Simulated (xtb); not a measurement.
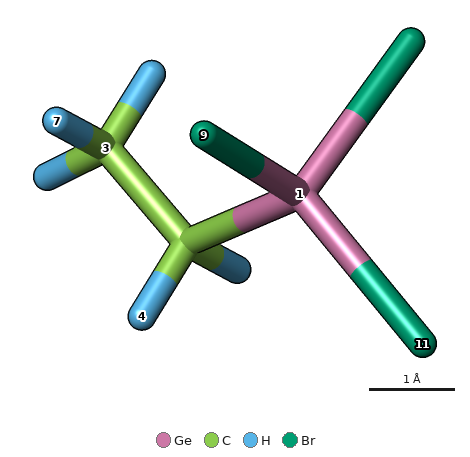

Fig. 1: The input geometry (stick view, seen at a tilt; atoms are numbered from 1 in the order of the input). Sticks mark near contacts. Bond lengths as drawn: Br–Ge 2.35 Å, C–C 1.52 Å, C–Ge 2.04 Å and C–H 1.09 Å.

**Molecular dynamics of C$_{2}$H$_{5}$Br$_{3}$Ge**

- system: C$_{2}$H$_{5}$Br$_{3}$Ge, SMILES C[CH2][Ge]([Br])([Br])[Br]
- method: GFN2-xTB (xtb 6.7.1 later snapshot)

The geometry was optimised with GFN2-xTB.

### Input file (input.xyz)
```
11
C2H5Br3Ge
Ge    -0.303835    -0.438007    -1.365012
C     -0.268358    -0.422727     0.675220
C      0.512134     0.757637     1.217577
H      0.171909    -1.370071     0.986850
H     -1.307456    -0.399559     1.004187
H      0.506859     0.730406     2.306115
H      1.548738     0.730677     0.882526
H      0.069173     1.701161     0.899632
Br     1.880033    -0.496612    -2.224454
Br    -1.337068     1.505193    -2.182678
Br    -1.472129    -2.298098    -2.199973
```

### File .CHRG
```
0
```

### File .UHF
```
0
```

### File input.inp
```
$md
   temp=200
   time=0.2
   step=0.25
   dump=20
   hmass=1
   shake=0
   nvt=false
$end
```

Run on 1 thread of Arm Neoverse V1, 24 GiB of memory available, shared host.

Launched with:
```bash
xtb -I input.inp --gfn 2 --md -- input.xyz | tee xtb.out
```

### Output
```
* xtb version 6.7.1
   ID    Z sym.   atoms
    1   32 Ge     1
    2    6 C      2, 3
    3    1 H      4-8
    4   35 Br     9-11

           -------------------------------------------------
          |                Calculation Setup                |
           -------------------------------------------------

          program call               : xtb -I input.inp --gfn 2 --md -- input.xyz
          coordinate file            : input.xyz
          omp threads                :                     1

           -------------------------------------------------
          |                 G F N 2 - x T B                 |
           -------------------------------------------------

      * Hamiltonian:
        H0-scaling (s, p, d)           1.850000    2.230000    2.230000
        zeta-weighting                 0.500000
      * Dispersion:
        s8                             2.700000
        a1                             0.520000
        a2                             5.000000
        s9                             5.000000
      * Repulsion:
        kExp                           1.500000    1.000000
        rExp                           1.000000
      * Coulomb:
        alpha                          2.000000
        third order                    shell-resolved
        anisotropic                    true
        a3                             3.000000
        a5                             4.000000
        cn-shift                       1.200000
        cn-exp                         4.000000
        max-rad                        5.000000

          ...................................................
          :                      SETUP                      :
          :.................................................:
          :  # basis functions                  53          :
          :  # atomic orbitals                  49          :
          :  # shells                           21          :
          :  # electrons                        38          :
          :  max. iterations                   250          :
          :  Hamiltonian                  GFN2-xTB          :
          :  restarted?                      false          :
          :  GBSA solvation                  false          :
          :  PC potential                    false          :
          :  electronic temp.          300.0000000     K    :
          :  accuracy                    1.0000000          :
          :  -> integral cutoff          0.2500000E+02      :
          :  -> integral neglect         0.1000000E-07      :
          :  -> SCF convergence          0.1000000E-05 Eh   :
          :  -> wf. convergence          0.1000000E-03 e    :
          :  Broyden damping             0.4000000          :
          :  net charge                          0          :
          :  unpaired electrons                  0          :
          ...................................................

 iter      E             dE          RMSdq      gap      omega  full diag
   1    -20.8503347 -0.208503E+02  0.834E+00    4.10       0.0  T
   2    -19.9639577  0.886377E+00  0.684E+00    5.09       1.0  T
   3    -20.6977926 -0.733835E+00  0.662E+00    3.75       1.0  T
   4    -21.2053708 -0.507578E+00  0.256E+00    3.96       1.0  T
   5    -21.2702234 -0.648526E-01  0.133E+00    3.90       1.0  T
   6    -21.2690630  0.116049E-02  0.778E-01    3.84       1.0  T
   7    -21.2700840 -0.102101E-02  0.521E-01    3.85       1.0  T
   8    -21.2717634 -0.167943E-02  0.137E-01    3.87       1.0  T
   9    -21.2718051 -0.416585E-04  0.676E-02    3.87       1.0  T
  10    -21.2718425 -0.374718E-04  0.117E-02    3.88       2.6  T
  11    -21.2718426 -0.101020E-06  0.504E-03    3.88       6.0  T
  12    -21.2718427 -0.940178E-07  0.265E-03    3.88      11.4  T
  13    -21.2718427 -0.203165E-07  0.137E-03    3.88      22.0  T
  14    -21.2718428 -0.550195E-08  0.950E-04    3.88      31.7  T
  15    -21.2718428 -0.105029E-08  0.611E-04    3.88      49.3  T

   *** convergence criteria satisfied after 15 iterations ***

         #    Occupation            Energy/Eh            Energy/eV
      -------------------------------------------------------------
         1        2.0000           -0.8607138             -23.4212
       ...           ...                  ...                  ...
        13        2.0000           -0.4732200             -12.8770
        14        2.0000           -0.4527528             -12.3200
        15        2.0000           -0.4525482             -12.3145
        16        2.0000           -0.4450871             -12.1114
        17        2.0000           -0.4448376             -12.1046
        18        2.0000           -0.4430791             -12.0568
        19        2.0000           -0.4419817             -12.0269 (HOMO)
        20                         -0.2995614              -8.1515 (LUMO)
        21                         -0.1736845              -4.7262
        22                         -0.1727492              -4.7007
        23                         -0.1407074              -3.8288
        24                         -0.0051813              -0.1410
       ...                                ...                  ...
        49                          1.8729975              50.9669
      -------------------------------------------------------------
                  HL-Gap            0.1424204 Eh            3.8755 eV
             Fermi-level           -0.3707716 Eh          -10.0892 eV

 SCC (total)                   0 d,  0 h,  0 min,  0.013 sec
 SCC setup                      ...        0 min,  0.000 sec (  0.694%)
 Dispersion                     ...        0 min,  0.000 sec (  0.429%)
 classical contributions        ...        0 min,  0.000 sec (  0.074%)
 integral evaluation            ...        0 min,  0.002 sec ( 12.665%)
 iterations                     ...        0 min,  0.008 sec ( 61.232%)
 molecular gradient             ...        0 min,  0.003 sec ( 24.054%)
 printout                       ...        0 min,  0.000 sec (  0.734%)

         :::::::::::::::::::::::::::::::::::::::::::::::::::::
         ::                     SUMMARY                     ::
         :::::::::::::::::::::::::::::::::::::::::::::::::::::
         :: total energy             -21.161202294575 Eh    ::
         :: gradient norm              0.000024393457 Eh/a0 ::
         :: HOMO-LUMO gap              3.875455630782 eV    ::
         ::.................................................::
         :: SCC energy               -21.271809071244 Eh    ::
         :: -> isotropic ES           -0.002616513003 Eh    ::
         :: -> anisotropic ES          0.005543118730 Eh    ::
         :: -> anisotropic XC         -0.005897850308 Eh    ::
         :: -> dispersion             -0.011261455570 Eh    ::
         :: repulsion energy           0.110606776668 Eh    ::
         :: add. restraining           0.000000000000 Eh    ::
         :: total charge               0.000000000000 e     ::
         :::::::::::::::::::::::::::::::::::::::::::::::::::::

           -------------------------------------------------
          |                Property Printout                |
           -------------------------------------------------

    * Orbital Energies and Occupations

         #    Occupation            Energy/Eh            Energy/eV
      -------------------------------------------------------------
         1        2.0000           -0.8607138             -23.4212
       ...           ...                  ...                  ...
         7        2.0000           -0.5565334             -15.1440
         8        2.0000           -0.5354538             -14.5704
         9        2.0000           -0.5178041             -14.0902
        10        2.0000           -0.4941498             -13.4465
        11        2.0000           -0.4878751             -13.2758
        12        2.0000           -0.4848629             -13.1938
        13        2.0000           -0.4732200             -12.8770
        14        2.0000           -0.4527528             -12.3200
        15        2.0000           -0.4525482             -12.3145
        16        2.0000           -0.4450871             -12.1114
        17        2.0000           -0.4448376             -12.1046
        18        2.0000           -0.4430791             -12.0568
        19        2.0000           -0.4419817             -12.0269 (HOMO)
        20                         -0.2995614              -8.1515 (LUMO)
        21                         -0.1736845              -4.7262
        22                         -0.1727492              -4.7007
        23                         -0.1407074              -3.8288
        24                         -0.0051813              -0.1410
        25                         -0.0048363              -0.1316
        26                         -0.0018609              -0.0506
        27                         -0.0017240              -0.0469
        28                          0.0060768               0.1654
        29                          0.0142142               0.3868
        30                          0.0146967               0.3999
       ...                                ...                  ...
        49                          1.8729975              50.9669
      -------------------------------------------------------------
                  HL-Gap            0.1424204 Eh            3.8755 eV
             Fermi-level           -0.3707716 Eh          -10.0892 eV

     #   Z          covCN         q      C6AA      α(0)
     1  32          3.393     0.355   171.823    23.910
     2   6          3.695    -0.077    22.163     6.735
     3   6          3.762    -0.101    22.476     6.758
     4   1          0.925     0.059     2.205     2.322
     5   1          0.925     0.060     2.204     2.322
     6   1          0.925     0.059     2.215     2.327
     7   1          0.925     0.057     2.237     2.339
     8   1          0.925     0.056     2.241     2.341
     9  35          0.845    -0.156   189.126    22.173
    10  35          0.845    -0.156   189.132    22.173
    11  35          0.844    -0.155   189.112    22.172

 Mol. C6AA /au·bohr⁶  :       5054.877087
 Mol. C8AA /au·bohr⁸  :     280210.710763
 Mol. α(0) /au        :        115.572066

Wiberg/Mayer (AO) data.
largest (>0.10) Wiberg bond orders for each atom

 ---------------------------------------------------------------------------
     #   Z sym  total        # sym  WBO       # sym  WBO       # sym  WBO
 ---------------------------------------------------------------------------
     1  32      3.800 --     9      1.007    10      1.007    11      1.007
                             2      0.696
     2   6      3.990 --     3      1.032     4      0.960     5      0.960
                             1      0.696     9      0.115    10      0.115
                            11      0.112
     3   6      3.992 --     2      1.032     8      0.979     7      0.979
                             6      0.970
     4   1      0.996 --     2      0.960
     5   1      0.996 --     2      0.960
     6   1      0.989 --     3      0.970
     7   1      0.997 --     3      0.979
     8   1      0.997 --     3      0.979
     9  35      1.294 --     1      1.007     2      0.115
    10  35      1.294 --     1      1.007     2      0.115
    11  35      1.288 --     1      1.007     2      0.112
 ---------------------------------------------------------------------------

Topologies differ in total number of bonds
Writing topology from bond orders to xtbtopo.mol

molecular dipole:
                 x           y           z       tot (Debye)
 q only:        0.113       0.143       1.368
   full:        0.055       0.043       2.096       5.331
molecular quadrupole (traceless):
                xx          xy          yy          xz          yz          zz
 q only:        0.571       0.228       0.787      -0.682      -1.000      -1.357
  q+dip:       -0.861      -0.136      -0.918      -1.334      -2.103       1.778
   full:       -0.938       0.074      -0.814      -1.254      -1.982       1.752

           -------------------------------------------------
          | TOTAL ENERGY              -21.161202294575 Eh   |
          | GRADIENT NORM               0.000024393457 Eh/α |
          | HOMO-LUMO GAP               3.875455630782 eV   |
           -------------------------------------------------
           -------------------------------------------------
          |               Molecular Dynamics                |
           -------------------------------------------------
 trajectories on xtb.trj or xtb.trj.<n>

 MD time /ps        :    0.20
 dt /fs             :    0.25
 SCC accuracy       :    2.00
 temperature /K     :  200.00
 max steps          :   800
 block length (av.) :  5000
 dumpstep(trj) /fs  :   20.00    80
 dumpstep(coords)/fs: 1000.00  4000
 H atoms mass (amu) :     1
 # deg. of freedom  :    33
 SHAKE off
         time (ps)    <Epot>      Ekin   <T>   T     Etot       error
      0    0.00      0.00000   0.0494    0.    0.   -21.11180    0.0000
    200    0.05    -21.03441   0.0231  431.  443.   -21.11806    0.0011
    400    0.10    -21.08622   0.0174  419.  334.   -21.11687   -0.0001
    600    0.15    -21.10341   0.0179  413.  342.   -21.11574   -0.0012
 average properties
 Epot               :  -21.112552018410646
 Epot (accurate SCC):  -21.138780134400744
 Ekin               :   2.1924103180774118E-002
 Etot               :  -21.090627915229874
 T                  :   419.58125764518519
 normal exit of md()

------------------------------------------------------------------------
------------------------------------------------------------------------
 total:
 *  cpu-time:     0 d,  0 h,  0 min,  7.227 sec
 * ratio c/w:     0.999 speedup
 SCF:
 *  cpu-time:     0 d,  0 h,  0 min,  0.013 sec
 * ratio c/w:     1.000 speedup
 MD:
 *  cpu-time:     0 d,  0 h,  0 min,  7.206 sec
 * ratio c/w:     0.999 speedup
```

### Standard error
```
normal termination of xtb
```

### Trajectory as extended XYZ (Å, eV, eV/Å), 10 frames, from step=0 to step=9
```
11
Properties=species:S:1:pos:R:3 step=0 time_fs=0.0 energy=-575.82565
Ge   -0.3038   -0.4380   -1.3650
C    -0.2684   -0.4227    0.6752
C     0.5121    0.7576    1.2176
H     0.1719   -1.3701    0.9869
H    -1.3075   -0.3996    1.0042
H     0.5069    0.7304    2.3061
H     1.5487    0.7307    0.8825
H     0.0692    1.7012    0.8996
Br    1.8800   -0.4966   -2.2245
Br   -1.3371    1.5052   -2.1827
Br   -1.4721   -2.2981   -2.2000
11
Properties=species:S:1:pos:R:3 step=1 time_fs=20.0 energy=-575.04530
Ge   -0.2975   -0.4094   -1.4042
C    -0.3457   -0.4271    0.6463
C     0.5346    0.7213    1.1722
H     0.2353   -1.3797    1.0722
H    -1.2567   -0.2904    1.1427
H     0.8683    0.6372    2.2699
H     1.4745    1.0127    0.6281
H     0.0607    1.5993    1.2622
Br    1.8824   -0.5178   -2.2053
Br   -1.3506    1.5456   -2.1693
Br   -1.4613   -2.3393   -2.1896
11
Properties=species:S:1:pos:R:3 step=2 time_fs=40.0 energy=-575.19462
Ge   -0.3172   -0.3958   -1.4264
C    -0.3012   -0.3982    0.6062
C     0.5476    0.6829    1.1753
H     0.1618   -1.4105    0.8516
H    -1.4041   -0.3578    0.6918
H     1.1222    0.6249    2.1694
H     1.3711    0.9664    0.4308
H     0.0487    1.6492    1.3831
Br    1.8904   -0.5366   -2.1896
Br   -1.3633    1.5853   -2.1591
Br   -1.4463   -2.3697   -2.1791
11
Properties=species:S:1:pos:R:3 step=3 time_fs=60.0 energy=-575.04095
Ge   -0.3473   -0.3981   -1.4523
C    -0.2664   -0.4213    0.5942
C     0.5888    0.6969    1.1289
H     0.0863   -1.3636    0.6664
H    -1.2948   -0.3218    1.0986
H     0.8023    0.2962    2.1645
H     1.5284    1.0187    0.6865
H    -0.0922    1.6733    1.4080
Br    1.9008   -0.5516   -2.1795
Br   -1.3736    1.6208   -2.1542
Br   -1.4271   -2.3847   -2.1680
11
Properties=species:S:1:pos:R:3 step=4 time_fs=80.0 energy=-575.29850
Ge   -0.3765   -0.4007   -1.4740
C    -0.2155   -0.4694    0.5759
C     0.5997    0.7089    1.2103
H     0.2312   -1.3957    0.9664
H    -1.2469   -0.5437    0.9444
H     0.7879    0.5715    2.2071
H     1.4774    0.5818    0.6557
H     0.1184    1.7300    0.9294
Br    1.9024   -0.5617   -2.1725
Br   -1.3807    1.6475   -2.1551
Br   -1.4086   -2.3890   -2.1599
11
Properties=species:S:1:pos:R:3 step=5 time_fs=100.0 energy=-575.09413
Ge   -0.3770   -0.4000   -1.4661
C    -0.1961   -0.4617    0.5944
C     0.6008    0.6723    1.1552
H     0.2847   -1.5363    0.8345
H    -1.1053   -0.5351    1.0899
H     0.3663    0.7259    2.1901
H     1.6527    0.5861    0.9713
H     0.2156    1.4090    0.6184
Br    1.8913   -0.5660   -2.1709
Br   -1.3840    1.6602   -2.1593
Br   -1.3974   -2.3900   -2.1590
11
Properties=species:S:1:pos:R:3 step=6 time_fs=120.0 energy=-575.41830
Ge   -0.3551   -0.3960   -1.4350
C    -0.2208   -0.5024    0.5787
C     0.5984    0.6915    1.0961
H     0.2699   -1.5022    0.7645
H    -1.2564   -0.5782    0.9036
H     0.2392    0.7236    2.1982
H     1.6925    0.4373    1.1774
H     0.5063    1.6694    0.6116
Br    1.8697   -0.5638   -2.1749
Br   -1.3814    1.6555   -2.1644
Br   -1.3947   -2.3891   -2.1662
11
Properties=species:S:1:pos:R:3 step=7 time_fs=140.0 energy=-575.03997
Ge   -0.3302   -0.3952   -1.4165
C    -0.2501   -0.4851    0.6052
C     0.5671    0.6655    1.1512
H     0.0990   -1.4079    0.8073
H    -1.3795   -0.3813    0.8260
H     0.5829    1.0148    2.2256
H     1.6961    0.4462    0.9849
H     0.4439    1.7198    0.5557
Br    1.8475   -0.5550   -2.1862
Br   -1.3702    1.6300   -2.1671
Br   -1.3971   -2.3801   -2.1782
11
Properties=species:S:1:pos:R:3 step=8 time_fs=160.0 energy=-575.21298
Ge   -0.3200   -0.4043   -1.4032
C    -0.3561   -0.3853    0.6800
C     0.5853    0.6400    1.1473
H     0.0537   -1.3189    1.0509
H    -1.2888   -0.0989    1.2156
H     0.6182    0.7465    2.2313
H     1.6491    0.6891    0.9252
H     0.2841    1.7519    0.9642
Br    1.8388   -0.5407   -2.2069
Br   -1.3515    1.5876   -2.1679
Br   -1.4016   -2.3594   -2.1917
11
Properties=species:S:1:pos:R:3 step=9 time_fs=180.0 energy=-575.30108
Ge   -0.3365   -0.4206   -1.3645
C    -0.4108   -0.3179    0.6639
C     0.6167    0.7260    1.2458
H    -0.1908   -1.3853    1.1570
H    -1.4373   -0.1192    0.7321
H     0.8808    0.5770    2.2670
H     1.5300    0.6232    0.6905
H     0.3656    1.7412    1.2564
Br    1.8446   -0.5228   -2.2330
Br   -1.3297    1.5377   -2.1711
Br   -1.4086   -2.3315   -2.2064
```

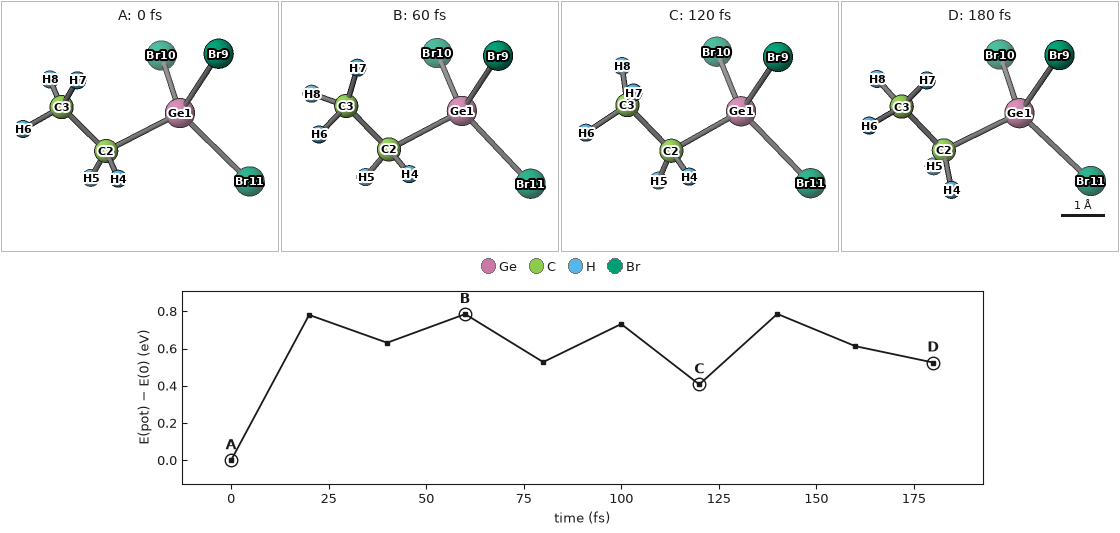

Fig. 2: Frames of the molecular dynamics (ball-and-stick, seen at a tilt) above the curves, on which the letters mark them. The trajectory kept here has 10 frames over 180 fs. The potential energy ends 0.525 eV above its first value. After an unweighted best fit of the last frame on the first, the root-mean-square displacement is 0.24 Å.

### Key numbers

| quantity | value |
| --- | --- |
| outcome | finished |
| trajectory | 10 frames kept, 180 fs |
| electrons treated | 38 |
| potential energy (first step) | −21.161202 hartree |
| dispersion energy (first step) | −0.011261 hartree |
| basis functions (first step) | 53 |
| wall time | 7.3 s |
| peak memory | 0.074 GiB |

Settings chosen away from the usual ones: method = gfn2-xtb; task = md; geo = {"prev": "A"}; x = {"md_temperature": 200, "md_time": 0.2, "time_step": 0.25, "md_dump": 20, "hydrogen_mass": 1, "shake": 0, "nvt": "false"}. So short a trajectory is not equilibrated.
